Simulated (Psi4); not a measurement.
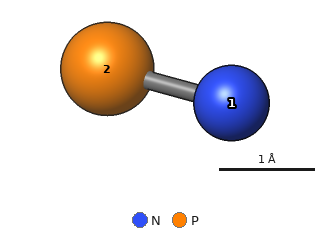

**Figure 1.** The input geometry (ball-and-stick view, seen at a tilt; atoms are numbered from 1 in the order of the input). Bond lengths as drawn: N–P 1.49 Å.

## Run report: PN, energy and gradient calculation

System: PN (phosphorous nitride).
Method: PBE/def2-TZVP, RKS (Psi4 1.11).

### Input file (job.py)
```python
import psi4

psi4.set_memory(1600000000)
psi4.set_num_threads(1)
psi4.core.set_output_file('run.log', False)

m = psi4.geometry("""
N      0.000000     0.000000     0.000000
P      0.000000     0.000000     1.490866
symmetry c1
""")

psi4.set_options({
    'basis': 'def2-TZVP',
    'scf_type': 'df',
    'guess': 'sapgau',
})

result, w = psi4.gradient('pbe', molecule=m, return_wfn=True)
print('gradient / Eh bohr^-1')
print(result.np.round(6))
print(f'energy = {w.energy():.10f} Eh')
for k, v in sorted(psi4.core.scalar_variables().items()):
    print(f'{k:45s} {v:18.10f}')
```

Launch command:
```bash
python job.py
```

### Log
```
gradient() will perform analytic gradient computation.

   => Loading Basis Set <=

    Name: DEF2-TZVP
    Role: ORBITAL
    Keyword: BASIS

         ---------------------------------------------------------
                                   SCF
                              RKS Reference
                        1 Threads,   1525 MiB Core
         ---------------------------------------------------------

  ==> Geometry <==

    Molecular point group: c1
    Full point group: C_inf_v

    Geometry (in Angstrom), charge = 0, multiplicity = 1:

       Center              X                  Y                   Z               Mass
    ------------   -----------------  -----------------  -----------------  -----------------
         N            0.000000000000     0.000000000000    -1.026700247492    14.003074004430
         P            0.000000000000     0.000000000000     0.464165752508    30.973761998420

  Running in c1 symmetry.

  Rotational constants: A = ************  B =      0.78649  C =      0.78649 [cm^-1]
  Rotational constants: A = ************  B =  23578.24836  C =  23578.24836 [MHz]
  Nuclear repulsion =   37.269350243650337

  Charge       = 0
  Multiplicity = 1
  Electrons    = 22
  Nalpha       = 11
  Nbeta        = 11

  ==> Algorithm <==

  SCF Algorithm Type is DF.
  DIIS enabled.
  MOM disabled.
  Fractional occupation disabled.
  Guess Type is SAPGAU.
  Energy threshold   = 1.00e-08
  Density threshold  = 1.00e-08
  Integral threshold = 1.00e-12

  ==> Primary Basis <==

  Basis Set: DEF2-TZVP
    Blend: DEF2-TZVP
    Number of shells: 24
    Number of basis functions: 68
    Number of Cartesian functions: 78
    Spherical Harmonics?: true
    Max angular momentum: 3

  ==> DFT Potential <==

   => LibXC <=

    Version 7.1.2

   => Composite Functional: PBE <=

    PBE GGA Exchange-Correlation Functional

    Deriv               =              1
    GGA                 =           TRUE
    Meta                =          FALSE

    Exchange Hybrid     =          FALSE
    MP2 Hybrid          =          FALSE

   => Exchange Functionals <=

    1.0000     XC_GGA_X_PBE

   => Correlation Functionals <=

    1.0000     XC_GGA_C_PBE

   => LibXC Density Thresholds  <==

    XC_GGA_C_PBE:  1.00E-12
    XC_GGA_X_PBE:  1.00E-15

   => Molecular Quadrature <=

    Radial Scheme          =       TREUTLER
    Pruning Scheme         =           NONE
    Nuclear Scheme         =       TREUTLER

    Blocking Scheme        =         OCTREE
    BS radius alpha        =              1
    Pruning alpha          =              1
    Radial Points          =             75
    Spherical Points       =            302
    Total Points           =          42910
    Total Blocks           =            392
    Max Points             =            255
    Max Functions          =             67
    Weights Tolerance      =       1.00E-15

   => Loading Basis Set <=

    Name: (DEF2-TZVP AUX)
    Role: JKFIT
    Keyword: DF_BASIS_SCF

   => Loading Basis Set <=

    Name: SAP_HELFEM_LARGE
    Role: ORBITAL
    Keyword: SAPGAU_BASIS

  ==> Integral Setup <==

  DFHelper Memory: AOs need 0.008 GiB; user supplied 1.042 GiB.
  SCF_SUBTYPE=INCORE selected. In-core MEM_DF algorithm will be used.
  Using in-core AOs.

  ==> MemDFJK: Density-Fitted J/K Matrices <==

    J tasked:                   Yes
    K tasked:                    No
    wK tasked:                   No
    Memory [MiB]:              1067
    Algorithm:                 Core
    Schwarz Cutoff:           1E-12
    Mask sparsity (%):       0.2163
    Fitting Condition:        1E-10

   => Auxiliary Basis Set <=

  Basis Set: (DEF2-TZVP AUX)
    Blend: DEF2-UNIVERSAL-JKFIT
    Number of shells: 63
    Number of basis functions: 205
    Number of Cartesian functions: 248
    Spherical Harmonics?: true
    Max angular momentum: 4

  Cached 100.0% of DFT collocation blocks in 0.075 [GiB].

  Minimum eigenvalue in the overlap matrix is 1.9486749297E-03.
  Reciprocal condition number of the overlap matrix is 4.4087670702E-04.
    Using symmetric orthogonalization.

  ==> Pre-Iterations <==

   -------------------------------------------------------
    Irrep   Nso     Nmo     Nalpha   Nbeta   Ndocc  Nsocc
   -------------------------------------------------------
     A         68      68      11      11      11       0
   -------------------------------------------------------
    Total      68      68      11      11      11       0
   -------------------------------------------------------

  ==> Iterations <==

                           Total Energy        Delta E     RMS |[F,P]|

   @DF-RKS iter   1:  -395.40554183022311   -3.95406e+02   1.48335e-02 DIIS/ADIIS
   @DF-RKS iter   2:  -391.11917924632866    4.28636e+00   3.25044e-02 DIIS/ADIIS
   @DF-RKS iter   3:  -395.86954359981053   -4.75036e+00   2.39024e-03 DIIS/ADIIS
   @DF-RKS iter   4:  -395.86683909433265    2.70451e-03   2.44799e-03 DIIS/ADIIS
   @DF-RKS iter   5:  -395.88219622193640   -1.53571e-02   4.69678e-04 DIIS/ADIIS
   @DF-RKS iter   6:  -395.88267273332440   -4.76511e-04   3.06598e-04 DIIS/ADIIS
   @DF-RKS iter   7:  -395.88287419178369   -2.01458e-04   4.45758e-05 DIIS
   @DF-RKS iter   8:  -395.88287794921496   -3.75743e-06   1.25898e-05 DIIS
   @DF-RKS iter   9:  -395.88287830675961   -3.57545e-07   3.16955e-07 DIIS
   @DF-RKS iter  10:  -395.88287830701620   -2.56591e-10   1.31031e-07 DIIS
   @DF-RKS iter  11:  -395.88287830705752   -4.13252e-11   2.50370e-08 DIIS
   @DF-RKS iter  12:  -395.88287830705877   -1.25056e-12   5.34521e-10 DIIS
  Energy and wave function converged.

  ==> Post-Iterations <==

   Electrons on quadrature grid:
      Ntotal   =   22.0000004828 ; deviation = 4.828e-07

    Orbital Energies [Eh]
    ---------------------

    Doubly Occupied:

       1A    -76.338528     2A    -14.014462     3A     -6.344763
       4A     -4.561816     5A     -4.561816     6A     -4.555597
       7A     -0.776453     8A     -0.448241     9A     -0.304287
      10A     -0.304287    11A     -0.281644

    Virtual:

      12A     -0.121094    13A     -0.121094    14A      0.014185
      15A      0.196895    16A      0.197468    17A      0.197468
      18A      0.216459    19A      0.216459    20A      0.262205
      21A      0.331381    22A      0.331381    23A      0.348118
      24A      0.380279    25A      0.380279    26A      0.469970
      27A      0.726468    28A      0.950054    29A      0.950055
      30A      1.093116    31A      1.093116    32A      1.125251
      33A      1.125253    34A      1.184267    35A      1.248191
      36A      1.248191    37A      1.294151    38A      1.294151
      39A      1.382630    40A      1.382630    41A      1.404639
      42A      1.440740    43A      1.440740    44A      1.688023
      45A      1.749327    46A      1.749327    47A      1.764786
      48A      2.010867    49A      2.209456    50A      2.209456
      51A      2.782662    52A      3.799107    53A      3.799107
      54A      3.910149    55A      3.910155    56A      4.091736
      57A      4.091736    58A      4.416168    59A      4.416192
      60A      4.474804    61A      4.778364    62A      4.778364
      63A      5.110449    64A      7.048476    65A      7.048476
      66A      7.531315    67A     14.603294    68A     31.076041

    Final Occupation by Irrep:
              A
    DOCC [    11 ]
    NA   [    11 ]
    NB   [    11 ]

  @DF-RKS Final Energy:  -395.88287830705877

   => Energetics <=

    Nuclear Repulsion Energy =             37.2693502436503366
    One-Electron Energy =                -620.1400320457415773
    Two-Electron Energy =                 216.8231923656265963
    DFT Exchange-Correlation Energy =     -29.8353888705941586
    Empirical Dispersion Energy =           0.0000000000000000
    VV10 Nonlocal Energy =                  0.0000000000000000
    Total Energy =                       -395.8828783070587747

Computation Completed

Properties will be evaluated at   0.000000,   0.000000,   0.000000 [a0]

Properties computed using the SCF density matrix

 Multipole Moments:

 ------------------------------------------------------------------------------------
     Multipole            Electronic (a.u.)      Nuclear  (a.u.)        Total (a.u.)
 ------------------------------------------------------------------------------------

 L = 1.  Multiply by 2.5417464519 to convert [e a0] to [Debye]
 Dipole X            :         -0.0000000            0.0000000           -0.0000000
 Dipole Y            :         -0.0000000            0.0000000           -0.0000000
 Dipole Z            :          1.4744325           -0.4240837            1.0503488
 Magnitude           :                                                    1.0503488

 ------------------------------------------------------------------------------------

	total time  =          2 seconds =       0.03 minutes

         ------------------------------------------------------------
                                   SCF GRAD
         ------------------------------------------------------------

  ==> Geometry <==

    Molecular point group: c1
    Full point group: C_inf_v

    Geometry (in Angstrom), charge = 0, multiplicity = 1:

       Center              X                  Y                   Z               Mass
    ------------   -----------------  -----------------  -----------------  -----------------
         N            0.000000000000     0.000000000000    -1.026700247492    14.003074004430
         P            0.000000000000     0.000000000000     0.464165752508    30.973761998420

  Nuclear repulsion =   37.269350243650337

  ==> Basis Set <==

  Basis Set: DEF2-TZVP
    Blend: DEF2-TZVP
    Number of shells: 24
    Number of basis functions: 68
    Number of Cartesian functions: 78
    Spherical Harmonics?: true
    Max angular momentum: 3

  ==> DFJKGrad: Density-Fitted SCF Gradients <==

    Gradient:                    1
    J tasked:                  Yes
    K tasked:                   No
    wK tasked:                  No
    Integrals threads:           1
    Memory [MiB]:             1144
    Schwarz Cutoff:          1E-12
    Fitting Condition:       1E-10

   => Auxiliary Basis Set <=

  Basis Set: (DEF2-TZVP AUX)
    Blend: DEF2-UNIVERSAL-JKFIT
    Number of shells: 63
    Number of basis functions: 205
    Number of Cartesian functions: 248
    Spherical Harmonics?: true
    Max angular momentum: 4

  ==> DFT Potential <==

   => LibXC <=

    Version 7.1.2

   => Composite Functional: PBE <=

    PBE GGA Exchange-Correlation Functional

    Deriv               =              1
    GGA                 =           TRUE
    Meta                =          FALSE

    Exchange Hybrid     =          FALSE
    MP2 Hybrid          =          FALSE

   => Exchange Functionals <=

    1.0000     XC_GGA_X_PBE

   => Correlation Functionals <=

    1.0000     XC_GGA_C_PBE

   => LibXC Density Thresholds  <==

    XC_GGA_C_PBE:  1.00E-12
    XC_GGA_X_PBE:  1.00E-15

   => Molecular Quadrature <=

    Radial Scheme          =       TREUTLER
    Pruning Scheme         =           NONE
    Nuclear Scheme         =       TREUTLER

    Blocking Scheme        =         OCTREE
    BS radius alpha        =              1
    Pruning alpha          =              1
    Radial Points          =             75
    Spherical Points       =            302
    Total Points           =          42910
    Total Blocks           =            392
    Max Points             =            255
    Max Functions          =             67
    Weights Tolerance      =       1.00E-15

  -Total Gradient:
     Atom            X                  Y                   Z
    ------   -----------------  -----------------  -----------------
       1        0.000000000000    -0.000000000000     0.011607767987
       2       -0.000000000000     0.000000000000    -0.011573071116

	total time  =          0 seconds =       0.00 minutes
```

### Standard output
```
gradient / Eh bohr^-1
[[ 0.       -0.        0.011608]
 [-0.        0.       -0.011573]]
energy = -395.8828783071 Eh
CURRENT ENERGY                                   -395.8828783071
CURRENT REFERENCE ENERGY                         -395.8828783071
DD SOLVATION ENERGY                                 0.0000000000
DFT FUNCTIONAL TOTAL ENERGY                      -395.8828783071
DFT TOTAL ENERGY                                 -395.8828783071
DFT VV10 ENERGY                                     0.0000000000
DFT XC ENERGY                                     -29.8353888706
GRID ELECTRONS ALPHA                               11.0000002414
GRID ELECTRONS BETA                                11.0000002414
GRID ELECTRONS TOTAL                               22.0000004828
NUCLEAR REPULSION ENERGY                           37.2693502437
ONE-ELECTRON ENERGY                              -620.1400320457
PCM POLARIZATION ENERGY                             0.0000000000
PE ENERGY                                           0.0000000000
SCF ITERATION ENERGY                             -395.8828783071
SCF ITERATIONS                                     12.0000000000
SCF TOTAL ENERGY                                 -395.8828783071
TWO-ELECTRON ENERGY                               216.8231923656
XC GRID RADIAL POINTS                              75.0000000000
XC GRID SPHERICAL POINTS                          302.0000000000
XC GRID TOTAL POINTS                            42910.0000000000
```

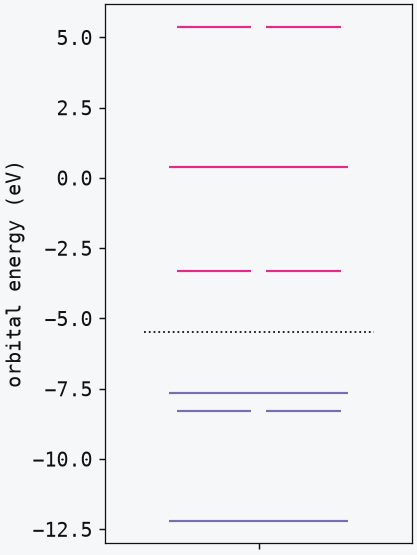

**Figure 2.** Orbital energies near the frontier; the dotted line parts filled from empty levels, and levels within 0.02 eV of each other stand side by side. Highest filled −7.66 eV, lowest empty −3.30 eV, 4.36 eV apart.

### Key numbers

```json
{"quantity": "outcome", "value": "converged"}
{"quantity": "total energy", "value": "−395.882878 hartree"}
{"quantity": "basis functions", "value": "68"}
{"quantity": "largest force", "value": "0.597 eV/Å"}
{"quantity": "HOMO", "value": "−7.66 eV"}
{"quantity": "LUMO", "value": "−3.30 eV"}
{"quantity": "dipole moment", "value": "2.67 D"}
{"quantity": "hardware", "value": "1 thread of Intel Xeon (Granite Rapids), 192 GiB of memory available, shared host"}
{"quantity": "wall time", "value": "2.3 s"}
{"quantity": "peak memory", "value": "0.28 GiB"}
```
